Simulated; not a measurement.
**CH6OSn: molecular dynamics (part 1 of 3)**

System: CH6OSn.
Method: RHF/def2-SVP.

It belongs to a series of runs on one base structure; here: dynamics from the highest image of the converged band. Figures and captions count atoms from 1; the log counts them from 0 in places.

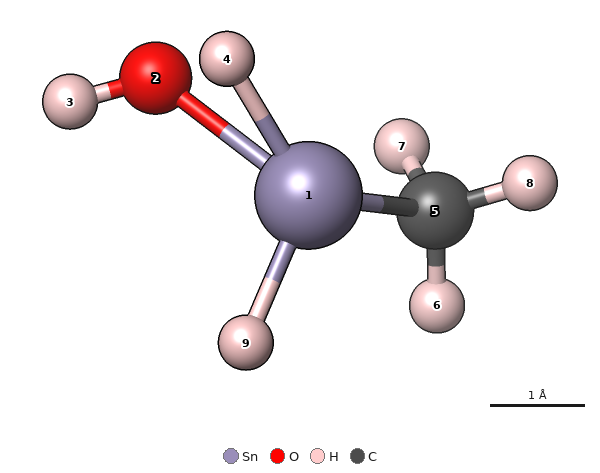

The input geometry (ball-and-stick view, seen at a tilt; atoms are numbered from 1 in the order of the input). Sticks mark near contacts. Bond lengths as drawn: C–H 1.09 Å, C–Sn 2.17 Å, H–O 0.95 Å, H–Sn 1.73 to 1.78 Å and O–Sn 2.17 Å.

## Input
```yaml
crystal:
  periodic: [false, false, false]
  atoms:
    - { symbol: Sn, position_ang: [0.203501, -0.005129, -0.379604] }
    - { symbol: O, position_ang: [0.875881, 0.195153, 1.671026] }
    - { symbol: H, position_ang: [0.772834, -0.495318, 2.315009] }
    - { symbol: H, position_ang: [1.726038, -0.071205, 0.533051] }
    - { symbol: C, position_ang: [-0.996478, 1.755293, -0.769964] }
    - { symbol: H, position_ang: [-2.049018, 1.504831, -0.898972] }
    - { symbol: H, position_ang: [-0.886442, 2.418945, 0.089242] }
    - { symbol: H, position_ang: [-0.639182, 2.276836, -1.658166] }
    - { symbol: H, position_ang: [-0.872432, -1.355305, -0.405923] }
basis:
  gaussian: { orbitals: def2-SVP }
hamiltonian:
  xc: hf
md:
  timestep: 0.5
  n_steps: 200
  ensemble: nve
  temperature: 300.0
  initial_velocities: maxwell_boltzmann
  seed: 7648
```

Hardware: 1 thread of Arm Neoverse V1, 24 GiB of memory available, shared host.

Run as:
```bash
dft run input.yaml --threads 1 --pin off --max-ram 2048MiB --backend cpu --events-out ev --progress --plain --runs-dir out
```

## What the program printed
```
Engine: dft, aarch64-unknown-linux-gnu
Functional definition: HF
  exchange = exact_x
  correlation = 0
1004 factors; integrals over basis functions are off by at most 3.6e-4 eV
mean field evaluation 1: about -8958.3616 eV, gradient 4.1e1 eV
mean field evaluation 2: about -8958.4461 eV, gradient 4.1e1 eV
mean field evaluation 4: about -8962.2330 eV, gradient 3.9e0 eV
mean field evaluation 8: about -8962.2995 eV, gradient 9.6e-2 eV
mean field -8962.29962750 eV, -329.3584364459 hartree, gradient 1.8e-5 eV, S^2 0.000000; 0 other end points of the search recorded, 0 dependent functions left out
the calculation of the forces begins
reference -8962.29962750 eV, -329.3584364459 hartree; 21, 21 occupied and 63, 63 virtual orbitals, 1004 factors
md step     0: t =     0.00 fs  T =   300.0 K  F+E_penalty+E_count = -8962.29962750 eV  E_kin = 0.271446 eV  conserved = -8962.02818151 eV  (36 SCF iters)
these checks for a lower state are left out or cut short: starts, cluster_reference, orbital_swaps, neighbouring_geometries, increment
1004 factors; integrals over basis functions are off by at most 3.5e-4 eV
mean field evaluation 16: about -8962.2960 eV, gradient 7.4e-4 eV
mean field -8962.29600836 eV, -329.3583034447 hartree, gradient 7.1e-5 eV, S^2 0.000000; 0 other end points of the search recorded, 0 dependent functions left out
the calculation of the forces begins
reference -8962.29600836 eV, -329.3583034447 hartree; 21, 21 occupied and 63, 63 virtual orbitals, 1004 factors
md step     1: t =     0.50 fs  T =   296.1 K  F+E_penalty+E_count = -8962.29600836 eV  E_kin = 0.267885 eV  conserved = -8962.02812363 eV  (38 SCF iters)
[... from here on the SCF iterations and repeated set-up lines of each step are left out, up to the last step ...]
md step     2: t =     1.00 fs  T =   285.1 K  F+E_penalty+E_count = -8962.28594256 eV  E_kin = 0.257943 eV  conserved = -8962.02799978 eV  (38 SCF iters)
md step     3: t =     1.50 fs  T =   269.1 K  F+E_penalty+E_count = -8962.27130820 eV  E_kin = 0.243462 eV  conserved = -8962.02784642 eV  (38 SCF iters)
md step     4: t =     2.00 fs  T =   250.6 K  F+E_penalty+E_count = -8962.25446036 eV  E_kin = 0.226754 eV  conserved = -8962.02770640 eV  (38 SCF iters)
md step     5: t =     2.50 fs  T =   232.0 K  F+E_penalty+E_count = -8962.23757035 eV  E_kin = 0.209959 eV  conserved = -8962.02761157 eV  (39 SCF iters)
md step     6: t =     3.00 fs  T =   215.0 K  F+E_penalty+E_count = -8962.22213481 eV  E_kin = 0.194565 eV  conserved = -8962.02756970 eV  (38 SCF iters)
md step     7: t =     3.50 fs  T =   200.4 K  F+E_penalty+E_count = -8962.20884748 eV  E_kin = 0.181283 eV  conserved = -8962.02756440 eV  (37 SCF iters)
md step     8: t =     4.00 fs  T =   188.2 K  F+E_penalty+E_count = -8962.19783781 eV  E_kin = 0.170271 eV  conserved = -8962.02756709 eV  (38 SCF iters)
md step     9: t =     4.50 fs  T =   178.5 K  F+E_penalty+E_count = -8962.18910084 eV  E_kin = 0.161548 eV  conserved = -8962.02755282 eV  (38 SCF iters)
md step    10: t =     5.00 fs  T =   171.7 K  F+E_penalty+E_count = -8962.18287900 eV  E_kin = 0.155368 eV  conserved = -8962.02751135 eV  (38 SCF iters)
md step    11: t =     5.50 fs  T =   168.4 K  F+E_penalty+E_count = -8962.17982526 eV  E_kin = 0.152377 eV  conserved = -8962.02744875 eV  (38 SCF iters)
md step    12: t =     6.00 fs  T =   169.7 K  F+E_penalty+E_count = -8962.18091587 eV  E_kin = 0.153534 eV  conserved = -8962.02738158 eV  (38 SCF iters)
md step    13: t =     6.50 fs  T =   176.7 K  F+E_penalty+E_count = -8962.18719955 eV  E_kin = 0.159872 eV  conserved = -8962.02732770 eV  (38 SCF iters)
md step    14: t =     7.00 fs  T =   190.3 K  F+E_penalty+E_count = -8962.19952326 eV  E_kin = 0.172225 eV  conserved = -8962.02729830 eV  (37 SCF iters)
md step    15: t =     7.50 fs  T =   211.2 K  F+E_penalty+E_count = -8962.21836087 eV  E_kin = 0.191067 eV  conserved = -8962.02729352 eV  (37 SCF iters)
md step    16: t =     8.00 fs  T =   239.3 K  F+E_penalty+E_count = -8962.24381699 eV  E_kin = 0.216515 eV  conserved = -8962.02730211 eV  (37 SCF iters)
md step    17: t =     8.50 fs  T =   274.7 K  F+E_penalty+E_count = -8962.27581500 eV  E_kin = 0.248511 eV  conserved = -8962.02730382 eV  (37 SCF iters)
md step    18: t =     9.00 fs  T =   317.4 K  F+E_penalty+E_count = -8962.31442867 eV  E_kin = 0.287153 eV  conserved = -8962.02727556 eV  (36 SCF iters)
md step    19: t =     9.50 fs  T =   368.1 K  F+E_penalty+E_count = -8962.36027308 eV  E_kin = 0.333076 eV  conserved = -8962.02719748 eV  (39 SCF iters)
md step    20: t =    10.00 fs  T =   428.6 K  F+E_penalty+E_count = -8962.41484596 eV  E_kin = 0.387785 eV  conserved = -8962.02706127 eV  (35 SCF iters)
md step    21: t =    10.50 fs  T =   501.5 K  F+E_penalty+E_count = -8962.48068627 eV  E_kin = 0.453808 eV  conserved = -8962.02687804 eV  (36 SCF iters)
md step    22: t =    11.00 fs  T =   590.8 K  F+E_penalty+E_count = -8962.56122451 eV  E_kin = 0.534542 eV  conserved = -8962.02668242 eV  (35 SCF iters)
md step    23: t =    11.50 fs  T =   700.4 K  F+E_penalty+E_count = -8962.66026109 eV  E_kin = 0.633734 eV  conserved = -8962.02652683 eV  (35 SCF iters)
md step    24: t =    12.00 fs  T =   834.1 K  F+E_penalty+E_count = -8962.78113981 eV  E_kin = 0.754672 eV  conserved = -8962.02646816 eV  (35 SCF iters)
md step    25: t =    12.50 fs  T =   993.9 K  F+E_penalty+E_count = -8962.92581815 eV  E_kin = 0.899267 eV  conserved = -8962.02655093 eV  (38 SCF iters)
md step    26: t =    13.00 fs  T =  1179.6 K  F+E_penalty+E_count = -8963.09409456 eV  E_kin = 1.067297 eV  conserved = -8962.02679743 eV  (37 SCF iters)
md step    27: t =    13.50 fs  T =  1388.1 K  F+E_penalty+E_count = -8963.28317321 eV  E_kin = 1.255964 eV  conserved = -8962.02720900 eV  (38 SCF iters)
md step    28: t =    14.00 fs  T =  1613.4 K  F+E_penalty+E_count = -8963.48760238 eV  E_kin = 1.459833 eV  conserved = -8962.02776987 eV  (36 SCF iters)
md step    29: t =    14.50 fs  T =  1846.9 K  F+E_penalty+E_count = -8963.69955631 eV  E_kin = 1.671111 eV  conserved = -8962.02844505 eV  (37 SCF iters)
md step    30: t =    15.00 fs  T =  2078.1 K  F+E_penalty+E_count = -8963.90946844 eV  E_kin = 1.880294 eV  conserved = -8962.02917437 eV  (37 SCF iters)
md step    31: t =    15.50 fs  T =  2295.7 K  F+E_penalty+E_count = -8964.10704252 eV  E_kin = 2.077169 eV  conserved = -8962.02987317 eV  (37 SCF iters)
md step    32: t =    16.00 fs  T =  2489.0 K  F+E_penalty+E_count = -8964.28255847 eV  E_kin = 2.252108 eV  conserved = -8962.03045023 eV  (37 SCF iters)
md step    33: t =    16.50 fs  T =  2649.5 K  F+E_penalty+E_count = -8964.42818879 eV  E_kin = 2.397353 eV  conserved = -8962.03083538 eV  (37 SCF iters)
md step    34: t =    17.00 fs  T =  2771.8 K  F+E_penalty+E_count = -8964.53894090 eV  E_kin = 2.507938 eV  conserved = -8962.03100241 eV  (37 SCF iters)
md step    35: t =    17.50 fs  T =  2853.6 K  F+E_penalty+E_count = -8964.61294775 eV  E_kin = 2.581976 eV  conserved = -8962.03097129 eV  (38 SCF iters)
md step    36: t =    18.00 fs  T =  2896.0 K  F+E_penalty+E_count = -8964.65110828 eV  E_kin = 2.620316 eV  conserved = -8962.03079183 eV  (38 SCF iters)
md step    37: t =    18.50 fs  T =  2902.0 K  F+E_penalty+E_count = -8964.65632911 eV  E_kin = 2.625809 eV  conserved = -8962.03052046 eV  (38 SCF iters)
md step    38: t =    19.00 fs  T =  2876.3 K  F+E_penalty+E_count = -8964.63270457 eV  E_kin = 2.602502 eV  conserved = -8962.03020265 eV  (37 SCF iters)
md step    39: t =    19.50 fs  T =  2823.8 K  F+E_penalty+E_count = -8964.58488795 eV  E_kin = 2.555025 eV  conserved = -8962.02986260 eV  (37 SCF iters)
md step    40: t =    20.00 fs  T =  2750.0 K  F+E_penalty+E_count = -8964.51776054 eV  E_kin = 2.488249 eV  conserved = -8962.02951190 eV  (37 SCF iters)
md step    41: t =    20.50 fs  T =  2660.4 K  F+E_penalty+E_count = -8964.43632116 eV  E_kin = 2.407164 eV  conserved = -8962.02915731 eV  (36 SCF iters)
md step    42: t =    21.00 fs  T =  2560.5 K  F+E_penalty+E_count = -8964.34564266 eV  E_kin = 2.316835 eV  conserved = -8962.02880805 eV  (37 SCF iters)
md step    43: t =    21.50 fs  T =  2456.0 K  F+E_penalty+E_count = -8964.25073341 eV  E_kin = 2.222248 eV  conserved = -8962.02848551 eV  (38 SCF iters)
md step    44: t =    22.00 fs  T =  2351.8 K  F+E_penalty+E_count = -8964.15620979 eV  E_kin = 2.127991 eV  conserved = -8962.02821902 eV  (38 SCF iters)
md step    45: t =    22.50 fs  T =  2252.2 K  F+E_penalty+E_count = -8964.06585079 eV  E_kin = 2.037818 eV  conserved = -8962.02803313 eV  (37 SCF iters)
md step    46: t =    23.00 fs  T =  2159.9 K  F+E_penalty+E_count = -8963.98222847 eV  E_kin = 1.954295 eV  conserved = -8962.02793360 eV  (37 SCF iters)
md step    47: t =    23.50 fs  T =  2076.3 K  F+E_penalty+E_count = -8963.90662117 eV  E_kin = 1.878719 eV  conserved = -8962.02790249 eV  (38 SCF iters)
md step    48: t =    24.00 fs  T =  2001.9 K  F+E_penalty+E_count = -8963.83928519 eV  E_kin = 1.811379 eV  conserved = -8962.02790582 eV  (38 SCF iters)
md step    49: t =    24.50 fs  T =  1936.4 K  F+E_penalty+E_count = -8963.77997133 eV  E_kin = 1.752062 eV  conserved = -8962.02790884 eV  (37 SCF iters)
md step    50: t =    25.00 fs  T =  1879.4 K  F+E_penalty+E_count = -8963.72845410 eV  E_kin = 1.700564 eV  conserved = -8962.02789053 eV  (38 SCF iters)
md step    51: t =    25.50 fs  T =  1831.3 K  F+E_penalty+E_count = -8963.68485822 eV  E_kin = 1.657010 eV  conserved = -8962.02784867 eV  (38 SCF iters)
md step    52: t =    26.00 fs  T =  1792.5 K  F+E_penalty+E_count = -8963.64969477 eV  E_kin = 1.621898 eV  conserved = -8962.02779718 eV  (34 SCF iters)
md step    53: t =    26.50 fs  T =  1763.8 K  F+E_penalty+E_count = -8963.62365121 eV  E_kin = 1.595894 eV  conserved = -8962.02775706 eV  (34 SCF iters)
md step    54: t =    27.00 fs  T =  1745.7 K  F+E_penalty+E_count = -8963.60726514 eV  E_kin = 1.579518 eV  conserved = -8962.02774754 eV  (34 SCF iters)
md step    55: t =    27.50 fs  T =  1738.3 K  F+E_penalty+E_count = -8963.60061985 eV  E_kin = 1.572839 eV  conserved = -8962.02778057 eV  (34 SCF iters)
md step    56: t =    28.00 fs  T =  1741.0 K  F+E_penalty+E_count = -8963.60315701 eV  E_kin = 1.575299 eV  conserved = -8962.02785830 eV  (34 SCF iters)
md step    57: t =    28.50 fs  T =  1752.5 K  F+E_penalty+E_count = -8963.61364348 eV  E_kin = 1.585669 eV  conserved = -8962.02797482 eV  (34 SCF iters)
md step    58: t =    29.00 fs  T =  1770.7 K  F+E_penalty+E_count = -8963.63026847 eV  E_kin = 1.602149 eV  conserved = -8962.02811986 eV  (34 SCF iters)
md step    59: t =    29.50 fs  T =  1793.2 K  F+E_penalty+E_count = -8963.65081355 eV  E_kin = 1.622530 eV  conserved = -8962.02828337 eV  (34 SCF iters)
md step    60: t =    30.00 fs  T =  1817.3 K  F+E_penalty+E_count = -8963.67282593 eV  E_kin = 1.644367 eV  conserved = -8962.02845848 eV  (34 SCF iters)
md step    61: t =    30.50 fs  T =  1840.2 K  F+E_penalty+E_count = -8963.69373707 eV  E_kin = 1.665092 eV  conserved = -8962.02864545 eV  (36 SCF iters)
md step    62: t =    31.00 fs  T =  1859.0 K  F+E_penalty+E_count = -8963.71087269 eV  E_kin = 1.682019 eV  conserved = -8962.02885361 eV  (37 SCF iters)
md step    63: t =    31.50 fs  T =  1870.2 K  F+E_penalty+E_count = -8963.72132097 eV  E_kin = 1.692220 eV  conserved = -8962.02910125 eV  (38 SCF iters)
md step    64: t =    32.00 fs  T =  1870.3 K  F+E_penalty+E_count = -8963.72166939 eV  E_kin = 1.692260 eV  conserved = -8962.02940904 eV  (37 SCF iters)
md step    65: t =    32.50 fs  T =  1854.4 K  F+E_penalty+E_count = -8963.70771841 eV  E_kin = 1.677933 eV  conserved = -8962.02978497 eV  (38 SCF iters)
md step    66: t =    33.00 fs  T =  1817.2 K  F+E_penalty+E_count = -8963.67440026 eV  E_kin = 1.644195 eV  conserved = -8962.03020498 eV  (36 SCF iters)
md step    67: t =    33.50 fs  T =  1752.4 K  F+E_penalty+E_count = -8963.61619374 eV  E_kin = 1.585597 eV  conserved = -8962.03059644 eV  (36 SCF iters)
md step    68: t =    34.00 fs  T =  1654.9 K  F+E_penalty+E_count = -8963.52826634 eV  E_kin = 1.497429 eV  conserved = -8962.03083753 eV  (36 SCF iters)
md step    69: t =    34.50 fs  T =  1522.5 K  F+E_penalty+E_count = -8963.40835215 eV  E_kin = 1.377579 eV  conserved = -8962.03077333 eV  (37 SCF iters)
md step    70: t =    35.00 fs  T =  1358.1 K  F+E_penalty+E_count = -8963.25906005 eV  E_kin = 1.228796 eV  conserved = -8962.03026380 eV  (38 SCF iters)
md step    71: t =    35.50 fs  T =  1172.2 K  F+E_penalty+E_count = -8963.08987506 eV  E_kin = 1.060617 eV  conserved = -8962.02925776 eV  (38 SCF iters)
md step    72: t =    36.00 fs  T =   983.4 K  F+E_penalty+E_count = -8962.91771393 eV  E_kin = 0.889836 eV  conserved = -8962.02787840 eV  (39 SCF iters)
md step    73: t =    36.50 fs  T =   816.0 K  F+E_penalty+E_count = -8962.76481377 eV  E_kin = 0.738351 eV  conserved = -8962.02646262 eV  (39 SCF iters)
md step    74: t =    37.00 fs  T =   694.1 K  F+E_penalty+E_count = -8962.65351334 eV  E_kin = 0.628044 eV  conserved = -8962.02546898 eV  (39 SCF iters)
md step    75: t =    37.50 fs  T =   634.5 K  F+E_penalty+E_count = -8962.59933940 eV  E_kin = 0.574077 eV  conserved = -8962.02526207 eV  (39 SCF iters)
md step    76: t =    38.00 fs  T =   640.7 K  F+E_penalty+E_count = -8962.60558126 eV  E_kin = 0.579683 eV  conserved = -8962.02589831 eV  (39 SCF iters)
md step    77: t =    38.50 fs  T =   702.1 K  F+E_penalty+E_count = -8962.66241024 eV  E_kin = 0.635315 eV  conserved = -8962.02709539 eV  (40 SCF iters)
md step    78: t =    39.00 fs  T =   798.6 K  F+E_penalty+E_count = -8962.75100729 eV  E_kin = 0.722598 eV  conserved = -8962.02840956 eV  (40 SCF iters)
md step    79: t =    39.50 fs  T =   907.1 K  F+E_penalty+E_count = -8962.85019975 eV  E_kin = 0.820733 eV  conserved = -8962.02946670 eV  (40 SCF iters)
md step    80: t =    40.00 fs  T =  1008.1 K  F+E_penalty+E_count = -8962.94225736 eV  E_kin = 0.912173 eV  conserved = -8962.03008432 eV  (36 SCF iters)
md step    81: t =    40.50 fs  T =  1089.4 K  F+E_penalty+E_count = -8963.01593219 eV  E_kin = 0.985669 eV  conserved = -8962.03026287 eV  (40 SCF iters)
md step    82: t =    41.00 fs  T =  1145.7 K  F+E_penalty+E_count = -8963.06674271 eV  E_kin = 1.036634 eV  conserved = -8962.03010839 eV  (39 SCF iters)
md step    83: t =    41.50 fs  T =  1177.9 K  F+E_penalty+E_count = -8963.09554492 eV  E_kin = 1.065785 eV  conserved = -8962.02976036 eV  (39 SCF iters)
md step    84: t =    42.00 fs  T =  1190.4 K  F+E_penalty+E_count = -8963.10647441 eV  E_kin = 1.077128 eV  conserved = -8962.02934678 eV  (37 SCF iters)
md step    85: t =    42.50 fs  T =  1189.2 K  F+E_penalty+E_count = -8963.10498845 eV  E_kin = 1.076028 eV  conserved = -8962.02896006 eV  (37 SCF iters)
md step    86: t =    43.00 fs  T =  1180.1 K  F+E_penalty+E_count = -8963.09640127 eV  E_kin = 1.067751 eV  conserved = -8962.02865047 eV  (36 SCF iters)
md step    87: t =    43.50 fs  T =  1167.8 K  F+E_penalty+E_count = -8963.08506471 eV  E_kin = 1.056638 eV  conserved = -8962.02842687 eV  (36 SCF iters)
md step    88: t =    44.00 fs  T =  1155.9 K  F+E_penalty+E_count = -8963.07418204 eV  E_kin = 1.045913 eV  conserved = -8962.02826878 eV  (37 SCF iters)
md step    89: t =    44.50 fs  T =  1147.1 K  F+E_penalty+E_count = -8963.06607587 eV  E_kin = 1.037931 eV  conserved = -8962.02814470 eV  (37 SCF iters)
md step    90: t =    45.00 fs  T =  1143.4 K  F+E_penalty+E_count = -8963.06263425 eV  E_kin = 1.034605 eV  conserved = -8962.02802933 eV  (36 SCF iters)
md step    91: t =    45.50 fs  T =  1146.9 K  F+E_penalty+E_count = -8963.06567384 eV  E_kin = 1.037761 eV  conserved = -8962.02791295 eV  (35 SCF iters)
md step    92: t =    46.00 fs  T =  1159.7 K  F+E_penalty+E_count = -8963.07707897 eV  E_kin = 1.049279 eV  conserved = -8962.02779990 eV  (36 SCF iters)
md step    93: t =    46.50 fs  T =  1183.7 K  F+E_penalty+E_count = -8963.09872840 eV  E_kin = 1.071028 eV  conserved = -8962.02770061 eV  (36 SCF iters)
md step    94: t =    47.00 fs  T =  1220.9 K  F+E_penalty+E_count = -8963.13232315 eV  E_kin = 1.104699 eV  conserved = -8962.02762405 eV  (35 SCF iters)
md step    95: t =    47.50 fs  T =  1272.8 K  F+E_penalty+E_count = -8963.17923679 eV  E_kin = 1.151664 eV  conserved = -8962.02757285 eV  (35 SCF iters)
md step    96: t =    48.00 fs  T =  1340.5 K  F+E_penalty+E_count = -8963.24045816 eV  E_kin = 1.212914 eV  conserved = -8962.02754406 eV  (36 SCF iters)
md step    97: t =    48.50 fs  T =  1424.7 K  F+E_penalty+E_count = -8963.31661829 eV  E_kin = 1.289085 eV  conserved = -8962.02753348 eV  (34 SCF iters)
md step    98: t =    49.00 fs  T =  1525.7 K  F+E_penalty+E_count = -8963.40803948 eV  E_kin = 1.380499 eV  conserved = -8962.02754074 eV  (37 SCF iters)
md step    99: t =    49.50 fs  T =  1643.6 K  F+E_penalty+E_count = -8963.51472831 eV  E_kin = 1.487155 eV  conserved = -8962.02757300 eV  (38 SCF iters)
md step   100: t =    50.00 fs  T =  1777.8 K  F+E_penalty+E_count = -8963.63625674 eV  E_kin = 1.608611 eV  conserved = -8962.02764579 eV  (38 SCF iters)
md step   101: t =    50.50 fs  T =  1927.2 K  F+E_penalty+E_count = -8963.77152168 eV  E_kin = 1.743742 eV  conserved = -8962.02778016 eV  (38 SCF iters)
md step   102: t =    51.00 fs  T =  2089.3 K  F+E_penalty+E_count = -8963.91842626 eV  E_kin = 1.890430 eV  conserved = -8962.02799652 eV  (37 SCF iters)
md step   103: t =    51.50 fs  T =  2260.4 K  F+E_penalty+E_count = -8964.07356804 eV  E_kin = 2.045260 eV  conserved = -8962.02830813 eV  (37 SCF iters)
md step   104: t =    52.00 fs  T =  2435.1 K  F+E_penalty+E_count = -8964.23203508 eV  E_kin = 2.203322 eV  conserved = -8962.02871345 eV  (36 SCF iters)
md step   105: t =    52.50 fs  T =  2606.3 K  F+E_penalty+E_count = -8964.38741973 eV  E_kin = 2.358230 eV  conserved = -8962.02918950 eV  (38 SCF iters)
md step   106: t =    53.00 fs  T =  2765.7 K  F+E_penalty+E_count = -8964.53215486 eV  E_kin = 2.502469 eV  conserved = -8962.02968618 eV  (38 SCF iters)
md step   107: t =    53.50 fs  T =  2904.6 K  F+E_penalty+E_count = -8964.65825278 eV  E_kin = 2.628125 eV  conserved = -8962.03012750 eV  (37 SCF iters)
```

Cost: the run behind this (9 atoms in its input) needed 6.5 min of wall time on one thread of Arm Neoverse V1. The machine was shared with other jobs. The program was a development build.
